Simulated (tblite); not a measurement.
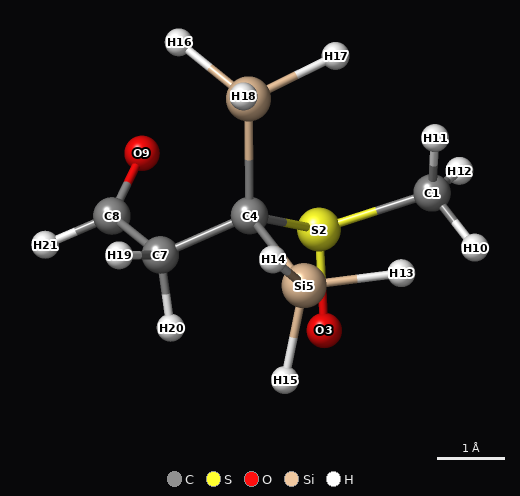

C₄H₁₂O₂SSi₂, before the relaxation. Style: ball-and-stick. Shown from a free direction.

These are results of GFN2-xTB geometry optimisation, gas phase (tblite 0.8.0), not measurements.

```xyz
21

C     2.2992   -0.8434    0.8730
S     0.7075   -0.1027    1.2788
O     1.0153    1.2985    1.8279
C    -0.3225    0.1286   -0.1742
Si    0.6720    1.2650   -1.2811
Si   -0.5972   -1.4497   -1.0858
C    -1.5542    0.8519    0.2407
C    -2.3838    0.1847    1.2655
O    -2.0968   -0.9224    1.7576
H     3.0634   -0.0838    0.6773
H     2.2289   -1.5097    0.0065
H     2.6324   -1.4118    1.7748
H     2.0780    0.8406   -1.2388
H     0.1747    1.2102   -2.6678
H     0.5989    2.6199   -0.6982
H    -1.7696   -2.2096   -0.6994
H     0.5830   -2.3390   -0.8905
H    -0.6485   -1.1993   -2.5322
H    -2.1457    1.1302   -0.6710
H    -1.2377    1.8427    0.6614
H    -3.3062    0.7158    1.5751
```

What does the optimiser find from here?

Answer. After 151 geometry steps the energy has fallen by 93.0 kJ/mol. The largest move after the best rigid fit is that of H17, 1.45 Å. Largest moves by element: H 1.45 Å, O 0.78 Å, Si 0.32 Å, C 0.28 Å, S 0.13 Å. Near-neighbour distances that change, for instance: Si6–O9 3.258 → 2.512 Å, C4–Si6 1.843 → 1.914 Å, S2–O3 1.536 → 1.472 Å, S2–C4 1.796 → 1.847 Å. Among the angles between lasting bonds that change: C1–S2–C4 112.2° → 99.6°, Si5–C4–Si6 107.8° → 118.6°, H16–Si6–H17 107.0° → 117.2°. Among other motions, groups turn about C4–Si6 by about 50°, C4–Si5 by about 35°.

Final geometry:

```xyz
21

C     2.2960   -0.6585    0.7464
S     0.6745   -0.0832    1.4004
O     0.9267    1.2760    1.9074
C    -0.2303    0.1628   -0.1909
Si    0.7450    1.3291   -1.3332
Si   -0.6264   -1.6045   -0.8101
C    -1.4862    0.8829    0.2811
C    -2.3658   -0.0213    1.0695
O    -2.2674   -1.2204    1.0528
H     2.8393    0.1962    0.3625
H     2.1340   -1.4057   -0.0193
H     2.8361   -1.0894    1.5844
H     1.7882    0.5756   -2.0306
H    -0.2162    1.8642   -2.3035
H     1.3240    2.4299   -0.5712
H    -1.9380   -1.6375   -1.4470
H    -0.3428   -2.6317    0.1849
H     0.3485   -1.8263   -1.9024
H    -2.0815    1.2597   -0.5589
H    -1.2228    1.7492    0.8982
H    -3.1439    0.4696    1.6790
```

The end point in the same view:

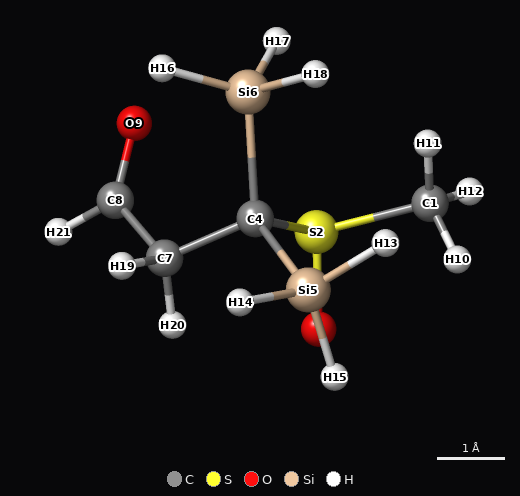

Time and hardware: the GFN2-xTB geometry optimisation behind this (21 atoms in its input) took 3 s on one thread of Arm Neoverse N1, with a peak memory of 0.18 GiB. The host was shared with other jobs.
